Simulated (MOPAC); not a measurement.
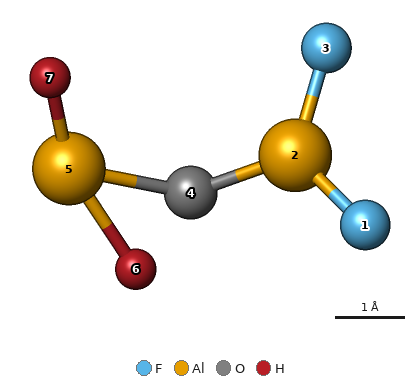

**Figure 1.** The input geometry (ball-and-stick view, seen at a tilt; atoms are numbered from 1 in the order of the input). Sticks mark near contacts.

## Saddle-point search of Al$_{2}$H$_{2}$OF$_{2}$ (part 1 of 2)

- system: Al$_{2}$H$_{2}$OF$_{2}$, SMILES [F][Al]([F])[O][AlH2]
- method: PM6-DH+, closed shell, dispersion DH+ (MOPAC 23.2.5)

The geometry was optimised with PM6-DH+.

The input (job.mop)
```
PM6-DH+ CYCLES=150 TS GNORM=0.1 THREADS=1 AUX(PRECISION=6)
job Al2F2H2O

F 1.796692 1 -2.041427 1 1.379739 1
Al 0.572490 1 -1.643443 1 0.384327 1
F 0.315041 1 -2.613992 1 -0.894285 1
O -0.334646 1 -0.213361 1 0.626005 1
Al -0.377793 1 1.419122 1 -0.350188 1
H -0.169670 1 0.943712 1 1.370787 1
H 0.048970 1 1.407142 1 -1.866328 1
```

Machine: 1 thread of Arm Neoverse N1, 16 GiB of memory available, shared host.

Run as:
```bash
mopac job.mop
```

Log
```
MOPAC v23.2.5
PM6-DH+ CALCULATION RESULTS

 *  PM6-DH+    - CORRECT DISPERSION AND HYDROGEN BOND TERMS USING PM6-DH+
 *  TS         - USE EF ROUTINE FOR TS SEARCH
 *  THREADS=1  - MULTI-THREADING NOT USED
 *  CYCLES=    - DO A MAXIMUM OF 150 STEPS
 *  GNORM      - EXIT WHEN GRADIENT NORM DROPS BELOW 0.100
 *  AUX        - OUTPUT AUXILIARY INFORMATION
PM6-DH+ CYCLES=150 TS GNORM=0.1 THREADS=1 AUX(PRECISION=6)
 job Al2F2H2O

   ATOM   CHEMICAL          X               Y               Z
  NUMBER   SYMBOL      (ANGSTROMS)     (ANGSTROMS)     (ANGSTROMS)

     1       F          1.79669200  *  -2.04142700  *   1.37973900  *
     2      Al          0.57249000  *  -1.64344300  *   0.38432700  *
     3       F          0.31504100  *  -2.61399200  *  -0.89428500  *
     4       O         -0.33464600  *  -0.21336100  *   0.62600500  *
     5      Al         -0.37779300  *   1.41912200  *  -0.35018800  *
     6       H         -0.16967000  *   0.94371200  *   1.37078700  *
     7       H          0.04897000  *   1.40714200  *  -1.86632800  *

          CARTESIAN COORDINATES

    NO.       ATOM           X           Y           Z

     1         F          1.7967     -2.0414      1.3797
     2        Al          0.5725     -1.6434      0.3843
     3         F          0.3150     -2.6140     -0.8943
     4         O         -0.3346     -0.2134      0.6260
     5        Al         -0.3778      1.4191     -0.3502
     6         H         -0.1697      0.9437      1.3708
     7         H          0.0490      1.4071     -1.8663

 "Third-Generation Hydrogen-Bonding Corrections for Semiempirical QM Methods and Force Fields"

           Empirical Formula: H2 O F2 Al2  =     7 atoms

      MOLECULAR POINT GROUP   :   C1

      RHF CALCULATION, NO. OF DOUBLY OCCUPIED LEVELS = 14

          Transition state refinement using EF

          *********************************************
          *                                           *
          *                 WARNING                   *
          *                                           *
          *********************************************

          Dispersion parameters missing for Aluminum

          *********************************************
          *                                           *
          *              END OF WARNING               *
          *                                           *
          *********************************************

          HESSIAN CALCULATED NUMERICALLY

 CYCLE:     1 TIME:   0.102 TIME LEFT:  2.00D  GRAD.:     9.945 HEAT: -171.6925
 CYCLE:     2 TIME:   0.008 TIME LEFT:  2.00D  GRAD.:     4.427 HEAT: -172.1269
 CYCLE:     3 TIME:   0.008 TIME LEFT:  2.00D  GRAD.:     6.337 HEAT: -172.7229
 CYCLE:     4 TIME:   0.008 TIME LEFT:  2.00D  GRAD.:    15.483 HEAT: -173.1234
 CYCLE:     5 TIME:   0.004 TIME LEFT:  2.00D  GRAD.:     9.283 HEAT: -173.3795
 CYCLE:     6 TIME:   0.012 TIME LEFT:  2.00D  GRAD.:    12.703 HEAT: -173.5385
 CYCLE:     7 TIME:   0.008 TIME LEFT:  2.00D  GRAD.:    13.177 HEAT: -173.5551
 CYCLE:     8 TIME:   0.027 TIME LEFT:  2.00D  GRAD.:    10.529 HEAT: -173.6743
 CYCLE:     9 TIME:   0.008 TIME LEFT:  2.00D  GRAD.:     3.613 HEAT: -173.7434
 CYCLE:    10 TIME:   0.008 TIME LEFT:  2.00D  GRAD.:     2.762 HEAT: -173.7715
 CYCLE:    11 TIME:   0.004 TIME LEFT:  2.00D  GRAD.:     2.578 HEAT: -173.7916
 CYCLE:    12 TIME:   0.008 TIME LEFT:  2.00D  GRAD.:     4.240 HEAT: -173.8186
 CYCLE:    13 TIME:   0.020 TIME LEFT:  2.00D  GRAD.:     5.233 HEAT: -173.8224
 CYCLE:    14 TIME:   0.008 TIME LEFT:  2.00D  GRAD.:     4.239 HEAT: -173.8307
 CYCLE:    15 TIME:   0.004 TIME LEFT:  2.00D  GRAD.:     1.696 HEAT: -173.8396
 CYCLE:    16 TIME:   0.008 TIME LEFT:  2.00D  GRAD.:     1.293 HEAT: -173.8455
 CYCLE:    17 TIME:   0.008 TIME LEFT:  2.00D  GRAD.:     0.956 HEAT: -173.8506
 CYCLE:    18 TIME:   0.008 TIME LEFT:  2.00D  GRAD.:     0.753 HEAT: -173.8576
 CYCLE:    19 TIME:   0.008 TIME LEFT:  2.00D  GRAD.:     0.302 HEAT: -173.8620
 CYCLE:    20 TIME:   0.004 TIME LEFT:  2.00D  GRAD.:     0.472 HEAT: -173.8657
 CYCLE:    21 TIME:   0.008 TIME LEFT:  2.00D  GRAD.:     1.199 HEAT: -173.8787
 CYCLE:    22 TIME:   0.008 TIME LEFT:  2.00D  GRAD.:     0.975 HEAT: -173.8822
 CYCLE:    23 TIME:   0.004 TIME LEFT:  2.00D  GRAD.:     0.653 HEAT: -173.8836
 CYCLE:    24 TIME:   0.008 TIME LEFT:  2.00D  GRAD.:     1.001 HEAT: -173.8847
 CYCLE:    25 TIME:   0.008 TIME LEFT:  2.00D  GRAD.:     0.346 HEAT: -173.8850
 CYCLE:    26 TIME:   0.004 TIME LEFT:  2.00D  GRAD.:     0.300 HEAT: -173.8851
 CYCLE:    27 TIME:   0.008 TIME LEFT:  2.00D  GRAD.:     0.640 HEAT: -173.8851
 CYCLE:    28 TIME:   0.008 TIME LEFT:  2.00D  GRAD.:     0.319 HEAT: -173.8849
 CYCLE:    29 TIME:   0.004 TIME LEFT:  2.00D  GRAD.:     1.227 HEAT: -173.8840
 CYCLE:    30 TIME:   0.008 TIME LEFT:  2.00D  GRAD.:     0.254 HEAT: -173.8853
 CYCLE:    31 TIME:   0.008 TIME LEFT:  2.00D  GRAD.:     0.639 HEAT: -173.8851
 CYCLE:    32 TIME:   0.008 TIME LEFT:  2.00D  GRAD.:     0.795 HEAT: -173.8848
 CYCLE:    33 TIME:   0.004 TIME LEFT:  2.00D  GRAD.:     0.221 HEAT: -173.8855
 CYCLE:    34 TIME:   0.008 TIME LEFT:  2.00D  GRAD.:     0.238 HEAT: -173.8854
 CYCLE:    35 TIME:   0.008 TIME LEFT:  2.00D  GRAD.:     0.273 HEAT: -173.8855
 CYCLE:    36 TIME:   0.008 TIME LEFT:  2.00D  GRAD.:     0.136 HEAT: -173.8856
 CYCLE:    37 TIME:   0.008 TIME LEFT:  2.00D  GRAD.:     0.097 HEAT: -173.8856

     GRADIENT =  0.09681 IS LESS THAN CUTOFF =  0.10000

 -------------------------------------------------------------------------------
 PM6-DH+ CYCLES=150 TS GNORM=0.1 THREADS=1 AUX(PRECISION=6)
 job Al2F2H2O

     GEOMETRY OPTIMISED USING EIGENVECTOR FOLLOWING (TS).
     SCF FIELD WAS ACHIEVED

                              PM6-DH+ CALCULATION

          FINAL HEAT OF FORMATION =       -173.88565 KCAL/MOL =    -727.53755 KJ/MOL

          COSMO AREA              =        137.07 SQUARE ANGSTROMS
          COSMO VOLUME            =        128.26 CUBIC ANGSTROMS

          GRADIENT NORM           =          0.09681          =       0.03659 PER ATOM
          IONIZATION POTENTIAL    =          8.139189 EV
          HOMO LUMO ENERGIES (EV) =         -8.139  0.372
          NO. OF FILLED LEVELS    =         14
          MOLECULAR WEIGHT        =        109.9751         POINT GROUP:  Cs

          MOLECULAR DIMENSIONS (Angstroms)

            Atom       Atom       Distance
            H     7    F     1     5.86801
            H     6    F     3     4.06269
            F     1    O     4     0.01446

          SCF CALCULATIONS        =         64

          WALL-CLOCK TIME         =      0.402 SECONDS
          COMPUTATION TIME        =      0.346 SECONDS

   ATOM   CHEMICAL          X               Y               Z
  NUMBER   SYMBOL      (ANGSTROMS)     (ANGSTROMS)     (ANGSTROMS)

     1       F          1.43058838  *  -2.39177475  *   1.63355540  *
     2      Al          0.70157435  *  -1.64245010  *   0.38330430  *
     3       F          0.45636058  *  -2.56305760  *  -0.94129598  *
     4       O          0.22862621  *  -0.00808525  *   0.46398945  *
     5      Al         -0.57971838  *   1.45509872  *  -0.37943442  *
     6       H          0.18640531  *   1.09148985  *   1.23673890  *
     7       H         -1.19850450  *   1.55015374  *  -1.82802916  *

                             CARTESIAN COORDINATES

   1    F        1.430588377    -2.391774752     1.633555399
   2   Al        0.701574353    -1.642450102     0.383304295
   3    F        0.456360581    -2.563057605    -0.941295975
   4    O        0.228626212    -0.008085252     0.463989446
   5   Al       -0.579718375     1.455098716    -0.379434418
   6    H        0.186405311     1.091489848     1.236738899
   7    H       -1.198504502     1.550153738    -1.828029159

           Empirical Formula: H2 O F2 Al2  =     7 atoms

      MOLECULAR POINT GROUP   :   Cs

                  EIGENVALUES
 -38.87813 -38.22051 -26.32768 -18.02995 -15.42258 -14.92424 -14.54732 -14.39820
 -14.22848 -13.77579 -13.66933 -12.84067 -11.97191  -8.13919   0.37192   0.84815
   2.65127   3.01659   3.22737   5.42020   5.96901   6.35435  88.57986  88.58928
  88.84156  90.41664  90.53839 109.12399 109.16918 110.02818 110.89060 111.23163

              NET ATOMIC CHARGES AND DIPOLE CONTRIBUTIONS

  ATOM NO.   TYPE          CHARGE      No. of ELECS.   s-Pop       p-Pop       d-Pop
    1          F          -0.432136        7.4321     1.96368     5.46846
    2         Al           1.079070        1.9209     0.74348     1.09583     0.08163
    3          F          -0.436876        7.4369     1.96388     5.47299
    4          O          -0.727183        6.7272     1.84639     4.88079
    5         Al           0.315429        2.6846     1.41637     1.24233     0.02587
    6          H           0.287572        0.7124     0.71243
    7          H          -0.085876        1.0859     1.08588
 DIPOLE           X         Y         Z       TOTAL
 POINT-CHG.    -1.216     4.931     0.838     5.147
 HYBRID        -0.071    -0.716    -0.729     1.024
 SUM           -1.287     4.215     0.109     4.408

          ATOMIC ORBITAL ELECTRON POPULATIONS

     Atom    s        px        py        pz      x^2-y^2     xz        z^2       yz        xy
    1  F   1.96368   1.87083   1.88119   1.71644
    2 Al   0.74348   0.22742   0.46979   0.39861   0.01566   0.01116   0.01691   0.02338   0.01452
    3  F   1.96388   1.94616   1.83759   1.68924
    4  O   1.84639   1.78590   1.41628   1.67862
    5 Al   1.41637   0.19047   0.25673   0.79513   0.00400   0.00548   0.00794   0.00411   0.00434
    6  H   0.71243
    7  H   1.08588

 *                    *
 * JOB ENDED NORMALLY *
 *                    *

 TOTAL JOB TIME:             0.41 SECONDS

 == MOPAC DONE ==
```

Trajectory as extended XYZ (Å, eV, eV/Å), 29 of the 37 frames kept, from step=0 to step=36
```
7
Properties=species:S:1:pos:R:3:forces:R:3 step=0 energy=-7.44529
F     1.7967   -2.0414    1.3797   -0.0044  -0.0456   0.0447
Al    0.5725   -1.6434    0.3843   -0.0820   0.0951   0.0840
F     0.3150   -2.6140   -0.8943   -0.0007  -0.0612  -0.0009
O    -0.3346   -0.2134    0.6260    0.2250   0.0980  -0.0315
Al   -0.3778    1.4191   -0.3502   -0.0078   0.0368   0.1276
H    -0.1697    0.9437    1.3708   -0.0774  -0.1914  -0.0867
H     0.0490    1.4071   -1.8653   -0.0526   0.0682  -0.1372
7
Properties=species:S:1:pos:R:3:forces:R:3 step=1 energy=-7.46413
F     1.7887   -2.0590    1.3916   -0.0203  -0.0490   0.0343
Al    0.5778   -1.6478    0.3839    0.0096  -0.0102   0.0165
F     0.3172   -2.6291   -0.8881    0.0043  -0.0380   0.0271
O    -0.3014   -0.2035    0.6069    0.0980   0.0312  -0.0322
Al   -0.3881    1.4307   -0.3469    0.0323   0.0126  -0.0348
H    -0.1973    0.9497    1.3664   -0.0454  -0.0295  -0.0131
H    -0.0048    1.4661   -1.8791   -0.0786   0.0830   0.0022
7
Properties=species:S:1:pos:R:3:forces:R:3 step=3 energy=-7.50734
F     1.7241   -2.2036    1.4741   -0.2537   0.1181  -0.2079
Al    0.6271   -1.6561    0.3877    0.1492   0.0246   0.2549
F     0.3416   -2.6409   -0.8785    0.0132   0.0042   0.0054
O    -0.1388   -0.1388    0.5568    0.0743   0.0408  -0.1002
Al   -0.4696    1.4753   -0.3717    0.0663  -0.0655  -0.2904
H    -0.1778    0.9689    1.3422    0.0169  -0.0863  -0.0045
H    -0.3304    1.6811   -1.9466   -0.0663  -0.0359   0.3428
7
Properties=species:S:1:pos:R:3:forces:R:3 step=4 energy=-7.51844
F     1.6856   -2.2426    1.4988   -0.1361   0.0621  -0.0865
Al    0.6360   -1.6571    0.3922    0.0742   0.0720   0.1034
F     0.3606   -2.6282   -0.8881   -0.0009   0.0142   0.0147
O    -0.0819   -0.1154    0.5477    0.0421   0.0132  -0.0491
Al   -0.4925    1.4752   -0.3784    0.0524  -0.0445  -0.1964
H    -0.1153    0.9891    1.3307    0.0092  -0.0879  -0.0146
H    -0.4627    1.6872   -1.9529   -0.0410  -0.0291   0.2285
7
Properties=species:S:1:pos:R:3:forces:R:3 step=5 energy=-7.52534
F     1.6334   -2.2911    1.5364   -0.1795   0.1103  -0.1853
Al    0.6533   -1.6501    0.3931    0.1493  -0.1452   0.1675
F     0.3784   -2.5952   -0.9082    0.0223   0.0240   0.0359
O    -0.0174   -0.0920    0.5448    0.0061   0.1039  -0.0192
Al   -0.5143    1.4641   -0.3864    0.0173   0.0019  -0.2321
H    -0.0245    1.0225    1.3122   -0.0084  -0.0610  -0.0469
H    -0.6380    1.6487   -1.9618   -0.0070  -0.0338   0.2800
7
Properties=species:S:1:pos:R:3:forces:R:3 step=6 energy=-7.52606
F     1.5844   -2.3461    1.5620   -0.1184   0.0706  -0.0901
Al    0.6651   -1.6536    0.4033    0.0418   0.2417   0.0743
F     0.4016   -2.5714   -0.9209   -0.0057   0.0321   0.0588
O     0.0613   -0.0567    0.5378   -0.0232  -0.0118  -0.1147
Al   -0.5543    1.4603   -0.3997    0.2101  -0.1707   0.2977
H     0.0541    1.0666    1.2869   -0.0380  -0.1448  -0.1332
H    -0.7729    1.6368   -1.9486   -0.0667  -0.0171  -0.0927
7
Properties=species:S:1:pos:R:3:forces:R:3 step=8 energy=-7.53423
F     1.5703   -2.3363    1.5671   -0.0443   0.0441  -0.0423
Al    0.6714   -1.6462    0.3937    0.0262  -0.0590   0.0469
F     0.4043   -2.5766   -0.9187    0.0085  -0.0208  -0.0305
O     0.0574   -0.0644    0.5239    0.0200   0.0161   0.0191
Al   -0.5411    1.4604   -0.3869    0.0579  -0.0391  -0.0094
H     0.0581    1.0609    1.2795   -0.0355   0.0443  -0.0063
H    -0.8126    1.6147   -1.9340   -0.0329   0.0144   0.0226
7
Properties=species:S:1:pos:R:3:forces:R:3 step=9 energy=-7.53544
F     1.5607   -2.3376    1.5722   -0.0052   0.0031   0.0066
Al    0.6730   -1.6483    0.3924   -0.0207   0.0277   0.0061
F     0.4080   -2.5777   -0.9213    0.0071  -0.0122  -0.0186
O     0.0710   -0.0599    0.5214    0.0188  -0.0202  -0.0166
Al   -0.5426    1.4615   -0.3864    0.0383  -0.0417  -0.0483
H     0.0615    1.0605    1.2790   -0.0206   0.0358   0.0097
H    -0.8444    1.6135   -1.9300   -0.0177   0.0075   0.0612
7
Properties=species:S:1:pos:R:3:forces:R:3 step=10 energy=-7.53632
F     1.5519   -2.3404    1.5773    0.0069  -0.0124   0.0203
Al    0.6753   -1.6489    0.3913   -0.0339   0.0449  -0.0063
F     0.4105   -2.5780   -0.9232    0.0094   0.0025  -0.0004
O     0.0845   -0.0551    0.5183    0.0149  -0.0264  -0.0377
Al   -0.5436    1.4620   -0.3871    0.0107  -0.0228  -0.0488
H     0.0600    1.0555    1.2809   -0.0002   0.0118   0.0231
H    -0.8760    1.6129   -1.9244   -0.0078   0.0024   0.0498
7
Properties=species:S:1:pos:R:3:forces:R:3 step=12 energy=-7.53765
F     1.5308   -2.3486    1.5879    0.0545  -0.0621   0.1044
Al    0.6788   -1.6508    0.3912   -0.0667   0.1190  -0.1010
F     0.4199   -2.5813   -0.9240   -0.0010   0.0042   0.0050
O     0.1166   -0.0443    0.5025    0.0140  -0.0428  -0.0025
Al   -0.5503    1.4634   -0.3864   -0.0103   0.0163  -0.0317
H     0.0682    1.0504    1.2808    0.0095  -0.0236  -0.0010
H    -0.9450    1.6275   -1.9070    0.0001  -0.0111   0.0269
7
Properties=species:S:1:pos:R:3:forces:R:3 step=13 energy=-7.53801
F     1.5258   -2.3502    1.5932   -0.0544   0.0365  -0.0687
Al    0.6809   -1.6472    0.3862    0.0661  -0.1000   0.0813
F     0.4208   -2.5831   -0.9244    0.0061   0.0059  -0.0032
O     0.1212   -0.0443    0.5008   -0.0119   0.0537  -0.0142
Al   -0.5511    1.4633   -0.3850   -0.0005   0.0061   0.0167
H     0.0732    1.0516    1.2795    0.0026   0.0008  -0.0029
H    -0.9570    1.6235   -1.9011   -0.0079  -0.0030  -0.0090
```
